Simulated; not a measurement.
**LiTaBr$_{4}$: single-point calculation**

- system: LiTaBr$_{4}$ (Cmmm, 6 atoms in the cell)
- method: DFT PBE, scalar-relativistic, plane waves, PAW, no spin polarisation

The structure was made by a generator, so it may or may not be a known phase. Figures and captions count atoms from 1; the log counts them from 0 in places.

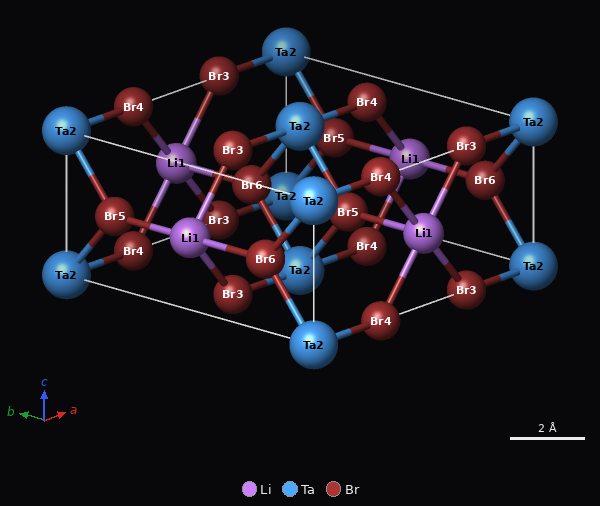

Figure 1. The structure as given in the input (ball-and-stick view of the cell 2 times as large as that of the calculation, set on its symmetry axes, seen at an oblique angle; atoms are numbered from 1 in the order of the input). An atom can appear more than once, as a periodic image.

## The input
```yaml
crystal:
  lattice:
    - [4.47613496, -4.47613496, 0.0]
    - [4.47613496, 4.47613496, 0.0]
    - [0.0, 0.0, 4.114637]
  atoms:
    - { symbol: Li, position: [0.5, 0.5, 0.5] }
    - { symbol: Ta, position: [0.0, 0.0, 0.0] }
    - { symbol: Br, position: [0.695, 0.305, 0.0] }
    - { symbol: Br, position: [0.305, 0.695, 0.0] }
    - { symbol: Br, position: [0.805, 0.805, 0.5] }
    - { symbol: Br, position: [0.195, 0.195, 0.5] }
basis:
  ecutwfc: 420
kpoints:
  mp_grid: { grid: [4, 4, 4] }
hamiltonian:
  xc: pbe
scf:
  occupations: { method: gaussian, width: 0.1 }
  lower_state_search: "off"
output:
  forces: true
  stress: true
  eigenvalues: true
```

Machine: 1 thread of Intel Xeon @ 2.50GHz (Skylake/Cascade Lake), 189 GiB of memory available, shared host.

Command:
```bash
dft run input.yaml --threads 1 --pin off --max-ram 2560MiB --backend cpu --events-out ev --progress --plain --runs-dir out
```

## What the program printed
```
Engine: dft, x86_64-unknown-linux-gnu
Pseudopotentials: kind: paw
Pseudopotential: Li, paw, valence charge 3, recommended cutoff 420 eV (normal), Li.paw
Pseudopotential: Ta, paw, valence charge 13, recommended cutoff 420 eV (normal), Ta.paw
Pseudopotential: Br, paw, valence charge 7, recommended cutoff 420 eV (normal), Br.paw
Functional definition: PBE
  parameter kappa = 0.804
  parameter beta = 0.06672455060314922
  exchange = pbe_x(kappa = kappa, mu = beta*pi^2/3)
  correlation = pbe_c(beta = beta)
Crystal: 6 atoms, lattice volume = 164.880 Å³
Basis set: ecut = 420 eV, 3281 PW (Γ), exchange–correlation on 90×90×60 points (8 copies of the dense FFT grid, shifted against one another)
Bands: 28, of which v1, the nominal top of the filled ones, is band 22 counted from 1 (21 counted from 0)
Symmetry: 8 space group operations
Space group: Cmmm (ITA 65), of the structure as read, at distance tolerance 5.5e-5 Å
k-points: 21 of 64
Non-local potential: Li, projectors of the file, l = 0: 3, l = 1: 2, l = 2: 1
Non-local potential: Ta, projectors of the file, l = 0: 3, l = 1: 2, l = 2: 2, l = 3: 1
Non-local potential: Br, projectors of the file, l = 0: 2, l = 1: 2, l = 2: 2
PAW form: soft (Blöchl's): semilocal exchange-correlation on the pseudo side does not see the compensation charge
PAW one-centre angular grid: Li, 110 points (default); XC on 64 Gauss nodes
PAW one-centre angular grid: Ta, 590 points (default); XC on 64 Gauss nodes
PAW one-centre angular grid: Br, 110 points (default); XC on 64 Gauss nodes
Initial density: superposition of atomic densities (neutral atoms: chi_scale 0, normalization atom), corrected by the library's trained network
Initial wavefunctions: pseudopotential atomic-orbital guess
Functional: x = pbe(κ = 0.804, μ = 0.2195149727645171), c = pbe(β = 0.06672455060314922)
SCF iter   1: F=—  HF=-21274.391265 eV  |F-HF|=—  |Δ(HF+E_count)|=         —  Δρ=1.48e-2  dr2=2.25e-1  ethr=1.77e-3  ⟨swp⟩=7.2  Hψ=3067  notcnv=0
preconditioner: auto → LDOS  [metal: Δε(μ)=0.014 eV  Ē_g=9.007 eV  σ=0.100 eV  W_gap=0.08  n_scr=30 (ndim 8)  ℏωp=16.9 eV  f_vac=0.025  D(μ)=10.57/eV (n_scr^D=112)  β→1.0]
SCF iter   2: F=—  HF=-21274.459727 eV  |F-HF|=—  |Δ(HF+E_count)|=   6.85e-2  Δρ=2.61e-2  dr2=6.43e-1  ethr=5.12e-4  ⟨swp⟩=2.0  Hψ=1339  notcnv=0  defer=4  recentre
SCF iter   3: F=—  HF=-21274.359405 eV  |F-HF|=—  |Δ(HF+E_count)|=   1.00e-1  Δρ=1.03e-3  dr2=1.64e-3  ethr=5.12e-4  ⟨swp⟩=2.9  Hψ=1120  notcnv=0  defer=4
SCF iter   4: F=—  HF=-21274.359551 eV  |F-HF|=—  |Δ(HF+E_count)|=   1.47e-4  Δρ=6.58e-4  dr2=7.89e-4  ethr=3.74e-6  ⟨swp⟩=2.0  Hψ=965  notcnv=0
SCF iter   5: F=—  HF=-21274.359493 eV  |F-HF|=—  |Δ(HF+E_count)|=   5.79e-5  Δρ=3.68e-4  dr2=3.47e-4  ethr=1.79e-6  ⟨swp⟩=1.2  Hψ=622  notcnv=0
SCF iter   6: F=—  HF=-21274.359472 eV  |F-HF|=—  |Δ(HF+E_count)|=   2.09e-5  Δρ=2.57e-4  dr2=1.88e-4  ethr=7.88e-7  ⟨swp⟩=1.2  Hψ=588  notcnv=0
SCF iter   7: F=—  HF=-21274.359451 eV  |F-HF|=—  |Δ(HF+E_count)|=   2.12e-5  Δρ=1.02e-4  dr2=3.61e-5  ethr=4.26e-7  ⟨swp⟩=2.0  Hψ=611  notcnv=0
SCF iter   8: F=—  HF=-21274.359447 eV  |F-HF|=—  |Δ(HF+E_count)|=   4.40e-6  Δρ=4.89e-5  dr2=6.97e-6  ethr=8.21e-8  ⟨swp⟩=2.9  Hψ=916  notcnv=0
SCF iter   9: F=—  HF=-21274.359446 eV  |F-HF|=—  |Δ(HF+E_count)|=   9.96e-7  Δρ=8.86e-6  dr2=1.80e-7  ethr=1.58e-8  ⟨swp⟩=2.3  Hψ=860  notcnv=0
SCF iter  10: F=-21274.359446 eV  HF=-21274.359446 eV  |F-HF|=2.48e-9  |Δ(HF+E_count)|=   5.64e-8  Δρ=2.86e-6  dr2=1.53e-8  ethr=2.27e-10  ⟨swp⟩=7.3  Hψ=2639  notcnv=0
SCF 1 converged in 10 iterations: F = -21274.359446 eV  dr2 = 1.53e-8
  greatest PAW one-centre occupation: 1.000 electrons in one spin orbital (limit 2), on the Li atom at site 0 (counted from 0), in its partial waves of l = 0
```

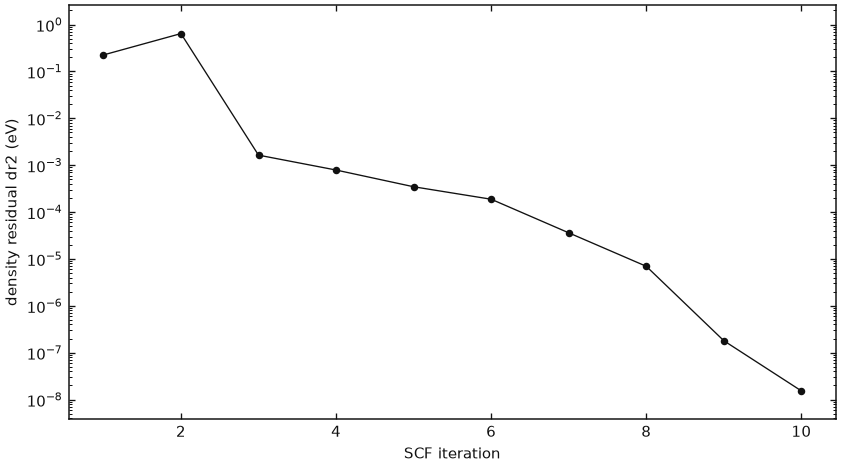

Figure 2. Convergence of the self-consistent field: density residual dr2 against the SCF iteration. The residual comes down, with one marked jump up, by a factor of about 3, at step 2.

```
SCF converged after 10 iterations
Free energy (F): -21274.359446 eV
Harris-Foulkes:  -21274.359446 eV  (|F-HF|=2.48e-9)
Internal energy: -21274.292888 eV  (E = F + TS)
E sigma→0 (E₀):  -21274.326167 eV
Entropy (-TS):   -0.066557 eV (-11.093 meV/atom)
Fermi energy:    5.823034 eV
--- Per-component energies (eV) ---
  E_band       = -430.790610
  E_kinetic    = 915.866603
  E_local      = -2338.417437  (includes V_loc(G=0)·N_el)
  E_nonlocal   = 260.637820
  E_hartree    = 764.706303
  E_xc         = -1283.301589
  E_vxc        = -627.098927  (∫ρ·V_xc dr)
  E_paw        = -17403.630026  (= ΣΔE_a)
  E_vpaw       = -171.189889  (= ΣTr[D̂ρ^β])
  E_aug_tail   = 0.000136  (compensation charges beyond the density's cutoff)
  E_ewald      = -2190.154699
  E_smearing   = -0.066557  (= −TS)
  E_closure    = 0.000000  (closes the sum)
  Σ components = -21274.359446   (vs F -21274.359446, Δ=0.00e0)
--- Forces (eV/Å), atoms counted from 1 ---
  atom   1  Li     0.00000000     0.00000000     0.00000000
  atom   2  Ta     0.00000000     0.00000000     0.00000000
  atom   3  Br     0.00000000    -0.93278361     0.00000000
  atom   4  Br     0.00000000     0.93278361     0.00000000
  atom   5  Br     0.63268026     0.00000000     0.00000000
  atom   6  Br    -0.63268026     0.00000000     0.00000000
  max |Σ_I F_I| component: 1.11e-16 eV/Å
--- Stress (GPa, compression-positive) ---
       -0.277698       0.000000       0.000000
        0.000000      -4.607974       0.000000
        0.000000       0.000000      -3.812290
  P = ⅓ Tr σ = -2.8993 GPa (-28.993 kbar)
--- Band table (eV; the first three rows and the last of 21) ---
  k-point 0: bands = ["-63.8033", "-41.3747", "-30.3416", "-30.2508", "-30.1671", "-11.0548", "-10.5168", "-9.9514", "-9.7685", "-1.0857", "0.3713", "0.5494", "0.5884", "1.0423", "1.0837", "1.2219", "2.5498", "2.7130", "2.9476", "3.0882", "3.2798", "5.0675", "5.8776", "6.3096", "7.4232", "8.0057", "8.1024", "9.5094"]
  k-point 1: bands = ["-63.8032", "-41.3746", "-30.3409", "-30.2628", "-30.1647", "-10.8751", "-10.5520", "-9.9597", "-9.7183", "-0.7717", "0.2982", "0.3186", "0.5982", "0.9114", "1.0792", "1.3425", "1.8883", "1.9176", "2.7218", "2.7520", "2.9025", "5.8279", "6.0873", "6.0925", "7.3310", "7.5320", "9.0144", "10.1984"]
  k-point 2: bands = ["-63.8030", "-41.3745", "-30.3403", "-30.2747", "-30.1623", "-10.6616", "-10.5874", "-9.9963", "-9.6667", "-0.6812", "0.1418", "0.3200", "0.6730", "0.8847", "0.9439", "1.3819", "1.7431", "1.9449", "2.0083", "2.1948", "2.5600", "5.8436", "5.9520", "6.3383", "7.2368", "7.8148", "9.7996", "10.8809"]
  k-point 20: bands = ["-63.8030", "-41.3745", "-30.3403", "-30.2747", "-30.1623", "-10.6334", "-10.6119", "-9.9607", "-9.6965", "-1.0799", "-0.1301", "0.1881", "0.2303", "0.6613", "0.9702", "2.1156", "2.2010", "2.2464", "2.6242", "2.6946", "2.7922", "5.6382", "5.8536", "5.8886", "7.4768", "7.7916", "9.0225", "9.7014"]
```

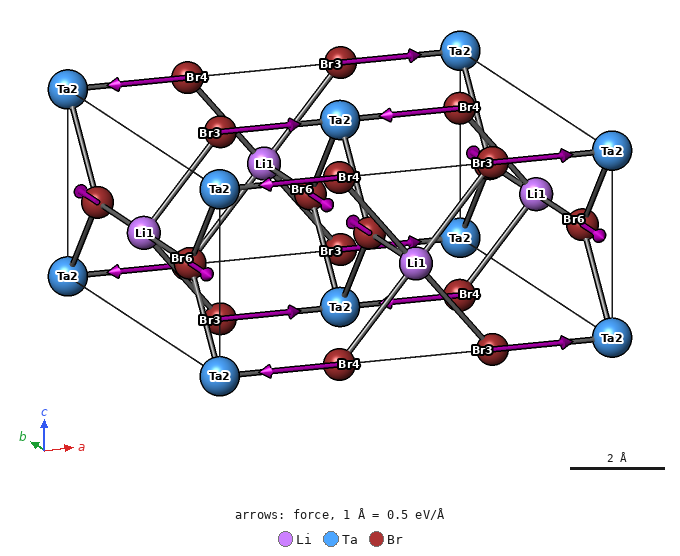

Figure 3. Forces on the atoms as pink arrows (ball-and-stick view of the cell 2 times as large as that of the calculation, set on its symmetry axes, seen slightly off an axis; atoms are numbered from 1 in the order of the input). The largest act on Br3, Br4 (0.93 eV/Å); Br5, Br6 (0.63 eV/Å). The geometry is not a stationary point of this energy.

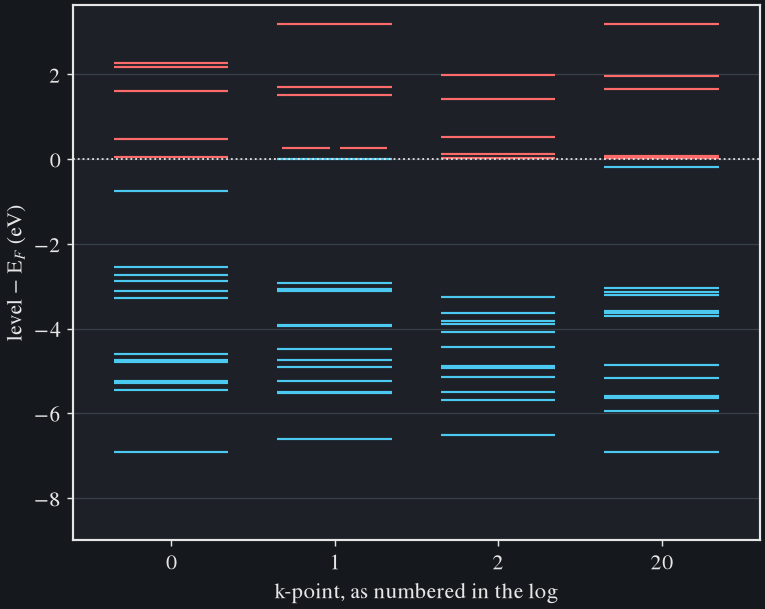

Figure 4. Kohn–Sham levels near the Fermi level (dotted) at the few k-points that the log prints; levels within 0.02 eV of each other stand side by side. The system is metallic on the full mesh.

## Summary

```tsv
quantity	value
outcome	converged
space group (tolerance 0.01 Å)	Cmmm (65)
electrons treated	44
free energy	−21274.3594 eV
Fermi energy	5.823 eV
gap on the k-point mesh	none (metallic)
pressure	−2.90 GPa
largest force (length of the vector)	0.933 eV/Å
wall time	14 s
peak memory	0.45 GiB
```

Spin–orbit coupling is left out, which matters for Ta.
